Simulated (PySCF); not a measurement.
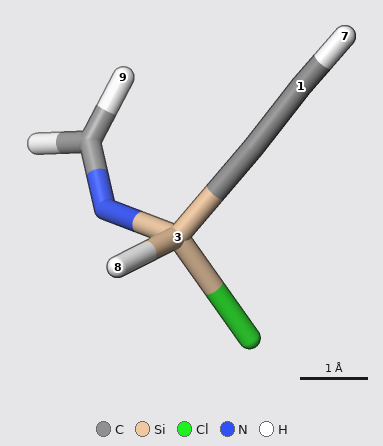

Figure 1. The starting structure (stick view, seen at a tilt; atoms are numbered from 1 in the order of the input).

## Geometry relaxation, with input and output: C3H4ClNSi

C3H4ClNSi, computed with PBE0-D3(BJ)/def2-SVP geometry optimisation, gas phase (PySCF 2.14.0).

Log:
```
step   0  E = -920.30740123  max force = 0.033128
step   1  E = -920.31293921  max force = 0.004206
step   2  E = -920.31335070  max force = 0.006040
step   3  E = -920.31358395  max force = 0.007019
step   4  E = -920.31378723  max force = 0.002158
step   5  E = -920.31380873  max force = 0.000401
step   6  E = -920.31381333  max force = 0.000766
step   7  E = -920.31380910  max force = 0.001525
step   8  E = -920.31380667  max force = 0.001588
step   9  E = -920.31381143  max force = 0.000968
step  10  E = -920.31381587  max force = 0.000726
step  11  E = -920.31381806  max force = 0.000469
step  12  E = -920.31381965  max force = 0.000301
optimisation converged
```

Trajectory as extended XYZ (Å, eV, eV/Å), 13 frames, from step=0 to step=12:
```
10
Properties=species:S:1:pos:R:3:forces:R:3 step=0 energy=-25042.83995
C    -2.3349   -1.0967    0.0268   -0.3714  -0.2593  -0.0104
C    -1.5458   -0.1940    0.0836    1.5558   1.5588   0.0804
Si   -0.2393    1.1071    0.1647    0.5619  -0.9158   0.4099
Cl   -0.2157    2.1491   -1.5628   -0.2292   0.4917  -0.7442
N     1.4031    0.5443    0.3037   -1.0054   1.7035  -0.1116
C     1.9623   -0.5557    0.3735    0.4304  -1.0529   0.1972
H    -3.0736   -1.8314   -0.0328   -0.9287  -1.0796  -0.0609
H    -0.3976    1.9795    1.3237   -0.3200   0.2869   0.2855
H     1.4448   -1.5174    0.3743   -0.3082  -0.6076  -0.0435
H     3.0470   -0.6057    0.4694    0.6148  -0.1258  -0.0024
10
Properties=species:S:1:pos:R:3:forces:R:3 step=1 energy=-25042.99065
C    -2.2283   -1.1301    0.0112   -0.1404  -0.0718  -0.0222
C    -1.4318   -0.2109    0.0578    0.0153   0.0333   0.0068
Si   -0.2078    1.1483    0.1608    0.0290  -0.0728  -0.2163
Cl   -0.3074    2.2292   -1.6048    0.0079  -0.1329   0.2062
N     1.4242    0.5921    0.3311    0.1651   0.0787  -0.0085
C     1.9255   -0.5625    0.4120   -0.1432   0.1049  -0.0012
H    -2.9627   -1.9185   -0.0434    0.1167   0.0449   0.0202
H    -0.5273    2.0478    1.2896    0.0156   0.0175   0.0296
H     1.3430   -1.5083    0.3983   -0.0421   0.0247  -0.0167
H     3.0217   -0.6813    0.5073   -0.0239  -0.0264   0.0021
10
Properties=species:S:1:pos:R:3:forces:R:3 step=2 energy=-25043.00184
C    -2.1890   -1.1446    0.0205   -0.0096   0.0144  -0.0096
C    -1.4084   -0.2114    0.0631   -0.0099  -0.0043   0.0173
Si   -0.1969    1.1595    0.1596   -0.0883   0.0207  -0.1139
Cl   -0.3099    2.2304   -1.6021   -0.0089  -0.0508   0.0886
N     1.4359    0.6147    0.3257    0.3106   0.2465   0.0209
C     1.8955   -0.5550    0.4046   -0.2951  -0.1471  -0.0186
H    -2.8972   -1.9535   -0.0279    0.0201  -0.0191   0.0095
H    -0.5134    2.0593    1.2911   -0.0026  -0.0008   0.0046
H     1.2506   -1.4592    0.3751    0.1007  -0.0870   0.0076
H     2.9818   -0.7345    0.5100   -0.0169   0.0274  -0.0063
10
Properties=species:S:1:pos:R:3:forces:R:3 step=3 energy=-25043.00819
C    -2.1188   -1.1643    0.0395    0.1657   0.1275   0.0066
C    -1.3700   -0.2044    0.0739   -0.0569  -0.0367   0.0300
Si   -0.1805    1.1868    0.1558   -0.2935   0.1156   0.0888
Cl   -0.3212    2.2418   -1.5972   -0.0331   0.1021  -0.1308
N     1.4546    0.6505    0.3129    0.1038   0.1294   0.0265
C     1.8187   -0.5515    0.3882    0.2597  -0.3609   0.0181
H    -2.7757   -2.0112    0.0034   -0.1126  -0.1053  -0.0047
H    -0.4903    2.0857    1.2929   -0.0263  -0.0190  -0.0310
H     1.1426   -1.4327    0.3448   -0.0708   0.0713   0.0021
H     2.8897   -0.7949    0.5055    0.0639  -0.0238  -0.0057
10
Properties=species:S:1:pos:R:3:forces:R:3 step=4 energy=-25043.01372
C    -2.1239   -1.1640    0.0401    0.0487   0.0043  -0.0011
C    -1.3749   -0.2049    0.0749   -0.0123   0.0037   0.0172
Si   -0.1857    1.1871    0.1553   -0.0790   0.0032   0.0453
Cl   -0.3335    2.2504   -1.5977   -0.0083   0.0358  -0.0427
N     1.4577    0.6458    0.3118    0.0770   0.0541  -0.0032
C     1.8364   -0.5551    0.3887   -0.0071  -0.1110   0.0007
H    -2.7885   -2.0087    0.0025   -0.0273  -0.0144   0.0022
H    -0.5012    2.0829    1.2914   -0.0032  -0.0022  -0.0103
H     1.1524   -1.4305    0.3591    0.0064   0.0070  -0.0038
H     2.9104   -0.7969    0.4937    0.0052   0.0195  -0.0043
10
Properties=species:S:1:pos:R:3:forces:R:3 step=5 energy=-25043.01431
C    -2.1132   -1.1701    0.0472    0.0181  -0.0206  -0.0025
C    -1.3707   -0.2059    0.0806   -0.0094   0.0117   0.0118
Si   -0.1872    1.1909    0.1561   -0.0063  -0.0195   0.0205
Cl   -0.3444    2.2563   -1.5965   -0.0040   0.0155  -0.0154
N     1.4607    0.6491    0.3069    0.0172   0.0124  -0.0039
C     1.8324   -0.5554    0.3826   -0.0180  -0.0196  -0.0015
H    -2.7750   -2.0179    0.0108   -0.0055   0.0064   0.0037
H    -0.5023    2.0864    1.2920    0.0016   0.0016  -0.0016
H     1.1431   -1.4262    0.3540    0.0083   0.0002  -0.0035
H     2.9057   -0.8014    0.4861   -0.0020   0.0119  -0.0076
10
Properties=species:S:1:pos:R:3:forces:R:3 step=6 energy=-25043.01443
C    -2.1027   -1.1787    0.0569    0.0001  -0.0203  -0.0027
C    -1.3675   -0.2089    0.0890   -0.0088   0.0118   0.0064
Si   -0.1901    1.1931    0.1585    0.0329  -0.0162  -0.0034
Cl   -0.3601    2.2614   -1.5930   -0.0017  -0.0057   0.0112
N     1.4617    0.6536    0.2996   -0.0289  -0.0171  -0.0050
C     1.8297   -0.5528    0.3735   -0.0014   0.0394  -0.0096
H    -2.7621   -2.0287    0.0217    0.0060   0.0095   0.0044
H    -0.5021    2.0884    1.2950    0.0022   0.0017   0.0053
H     1.1386   -1.4220    0.3497    0.0020  -0.0019  -0.0030
H     2.9034   -0.7995    0.4690   -0.0024  -0.0011  -0.0035
10
Properties=species:S:1:pos:R:3:forces:R:3 step=7 energy=-25043.01432
C    -2.0909   -1.1914    0.0723   -0.0167  -0.0115  -0.0019
C    -1.3654   -0.2142    0.1025   -0.0059   0.0067   0.0022
Si   -0.1954    1.1941    0.1631    0.0549  -0.0013  -0.0316
Cl   -0.3859    2.2654   -1.5858   -0.0003  -0.0227   0.0334
N     1.4610    0.6606    0.2871   -0.0587  -0.0389  -0.0023
C     1.8297   -0.5464    0.3567    0.0121   0.0784   0.0016
H    -2.7470   -2.0440    0.0392    0.0146   0.0060   0.0045
H    -0.5012    2.0885    1.3018    0.0034  -0.0018   0.0107
H     1.1395   -1.4162    0.3393   -0.0027  -0.0036  -0.0072
H     2.9046   -0.7907    0.4436   -0.0008  -0.0114  -0.0094
10
Properties=species:S:1:pos:R:3:forces:R:3 step=8 energy=-25043.01425
C    -2.0815   -1.2050    0.0898   -0.0266   0.0034   0.0000
C    -1.3657   -0.2207    0.1182   -0.0001  -0.0022  -0.0019
Si   -0.2025    1.1933    0.1696    0.0500   0.0177  -0.0440
Cl   -0.4157    2.2672   -1.5758    0.0012  -0.0308   0.0441
N     1.4576    0.6683    0.2741   -0.0619  -0.0445   0.0059
C     1.8331   -0.5369    0.3377    0.0224   0.0817  -0.0150
H    -2.7338   -2.0606    0.0590    0.0176  -0.0022   0.0040
H    -0.5004    2.0858    1.3118    0.0027  -0.0049   0.0129
H     1.1477   -1.4105    0.3255   -0.0066  -0.0029  -0.0025
H     2.9103   -0.7751    0.4099    0.0012  -0.0154  -0.0034
10
Properties=species:S:1:pos:R:3:forces:R:3 step=9 energy=-25043.01438
C    -2.0829   -1.2048    0.0900   -0.0199   0.0083   0.0007
C    -1.3666   -0.2208    0.1183    0.0004  -0.0048  -0.0010
Si   -0.2026    1.1926    0.1698    0.0341   0.0194  -0.0336
Cl   -0.4159    2.2660   -1.5751   -0.0006  -0.0226   0.0327
N     1.4569    0.6683    0.2738   -0.0498  -0.0210   0.0057
C     1.8341   -0.5359    0.3371    0.0219   0.0474  -0.0131
H    -2.7348   -2.0606    0.0593    0.0130  -0.0057   0.0035
H    -0.4999    2.0848    1.3126    0.0022  -0.0054   0.0115
H     1.1493   -1.4101    0.3250   -0.0022  -0.0035  -0.0023
H     2.9115   -0.7735    0.4091    0.0009  -0.0123  -0.0040
10
Properties=species:S:1:pos:R:3:forces:R:3 step=10 energy=-25043.01450
C    -2.0852   -1.2041    0.0898   -0.0128   0.0119   0.0016
C    -1.3681   -0.2206    0.1178    0.0011  -0.0064  -0.0002
Si   -0.2028    1.1918    0.1698    0.0196   0.0184  -0.0224
Cl   -0.4137    2.2641   -1.5751   -0.0051  -0.0123   0.0200
N     1.4559    0.6680    0.2742   -0.0373   0.0051   0.0079
C     1.8352   -0.5351    0.3371    0.0220   0.0107  -0.0132
H    -2.7366   -2.0601    0.0597    0.0087  -0.0077   0.0027
H    -0.4999    2.0836    1.3131    0.0014  -0.0054   0.0086
H     1.1512   -1.4100    0.3243    0.0021  -0.0049  -0.0012
H     2.9129   -0.7718    0.4091    0.0002  -0.0094  -0.0039
10
Properties=species:S:1:pos:R:3:forces:R:3 step=11 energy=-25043.01456
C    -2.0873   -1.2034    0.0898   -0.0108   0.0089   0.0022
C    -1.3696   -0.2203    0.1175    0.0028  -0.0051   0.0002
Si   -0.2033    1.1914    0.1698    0.0128   0.0142  -0.0153
Cl   -0.4125    2.2630   -1.5751   -0.0077  -0.0060   0.0132
N     1.4549    0.6677    0.2745   -0.0241   0.0019   0.0098
C     1.8365   -0.5346    0.3369    0.0171   0.0065  -0.0141
H    -2.7382   -2.0598    0.0602    0.0071  -0.0065   0.0022
H    -0.5002    2.0827    1.3136    0.0011  -0.0046   0.0064
H     1.1541   -1.4109    0.3236    0.0019  -0.0029  -0.0007
H     2.9145   -0.7699    0.4089   -0.0001  -0.0063  -0.0038
10
Properties=species:S:1:pos:R:3:forces:R:3 step=12 energy=-25043.01461
C    -2.0895   -1.2026    0.0898   -0.0062   0.0074   0.0030
C    -1.3713   -0.2199    0.1169    0.0032  -0.0047   0.0003
Si   -0.2038    1.1910    0.1698    0.0070   0.0084  -0.0083
Cl   -0.4111    2.2621   -1.5753   -0.0098  -0.0006   0.0081
N     1.4538    0.6673    0.2750   -0.0116  -0.0014   0.0109
C     1.8379   -0.5342    0.3368    0.0104   0.0042  -0.0155
H    -2.7397   -2.0595    0.0611    0.0045  -0.0055   0.0015
H    -0.5007    2.0816    1.3143    0.0008  -0.0032   0.0036
H     1.1571   -1.4119    0.3226    0.0016  -0.0015  -0.0002
H     2.9162   -0.7680    0.4088    0.0000  -0.0032  -0.0034
```

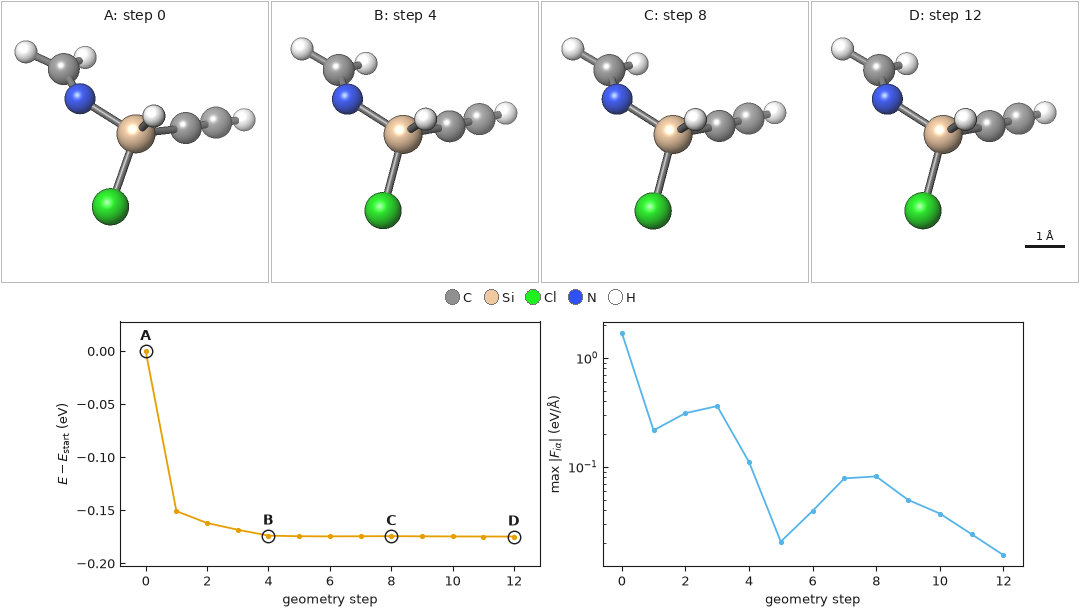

Figure 2. Frames of the relaxation (ball-and-stick view, seen at a tilt) above the curves, on which the letters mark them (steps are counted from 0).

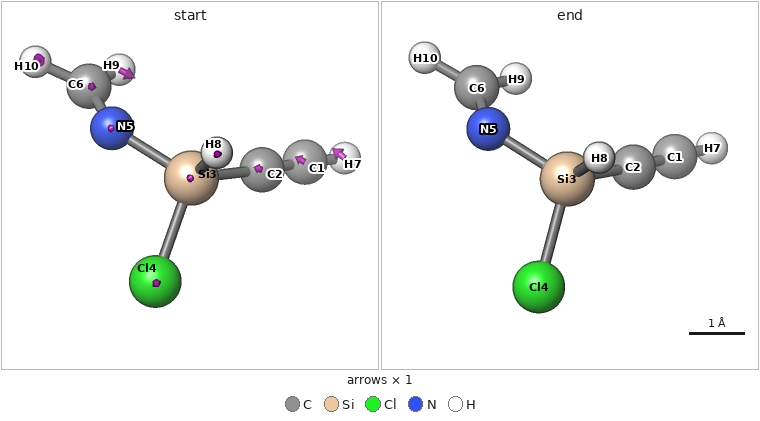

Figure 3. Before (left) and after (right) the relaxation, at one scale (ball-and-stick view, seen at a tilt). The pink arrows give the displacements, at true length. Over 12 geometry steps the energy falls by 0.175 eV. Largest force component: 1.7 eV/Å at the start, 0.015 eV/Å at the end. The atom that moves furthest after the best rigid fit is H9 (0.35 Å). By element the largest moves are H 0.35 Å, C 0.21 Å, Cl 0.15 Å, Si 0.11 Å, N 0.10 Å. Among the contacts that change: Si3–Cl4 2.018 → 2.058 Å, C1–H7 1.043 → 1.076 Å, N5–C6 1.236 → 1.263 Å, Si3–H8 1.459 → 1.480 Å. Among the angles that change: Si3–N5–C6 136.0° → 125.3°, N5–Si3–H8 103.4° → 109.0°, Cl4–Si3–N5 103.0° → 107.7°. (Atoms are counted from 1 in the order of the input.)

The run was set up as follows.

The input:
```
{"job": {"xc": "PBE0", "basis": "def2-SVP", "d3": "d3bj", "grid": 1, "shake": 0.01, "kind": "geom"}, "charge": 0, "multiplicity": 1}
C     -2.334900    -1.096710     0.026760
C     -1.545770    -0.194040     0.083580
Si    -0.239330     1.107080     0.164710
Cl    -0.215650     2.149120    -1.562790
N      1.403090     0.544260     0.303680
C      1.962310    -0.555710     0.373540
H     -3.073560    -1.831350    -0.032780
H     -0.397570     1.979510     1.323660
H      1.444850    -1.517370     0.374330
H      3.046970    -0.605720     0.469420
```

The first line tells a small driver script what to run in PySCF; the rest is the geometry in Å.

Command:
```bash
OMP_NUM_THREADS=1 python <driver script> task.json out
```

Key numbers:

| quantity | value |
| --- | --- |
| outcome | converged |
| total energy | −920.313820 hartree |
| dipole moment | 3.03 D |
| point group | C1 |
| hardware | 1 CPU thread, shared host |
| wall time | 53 s |
| peak memory | 0.46 GiB |

Hardware used: one thread of Intel Xeon Platinum 8488C. The machine was shared with other jobs.
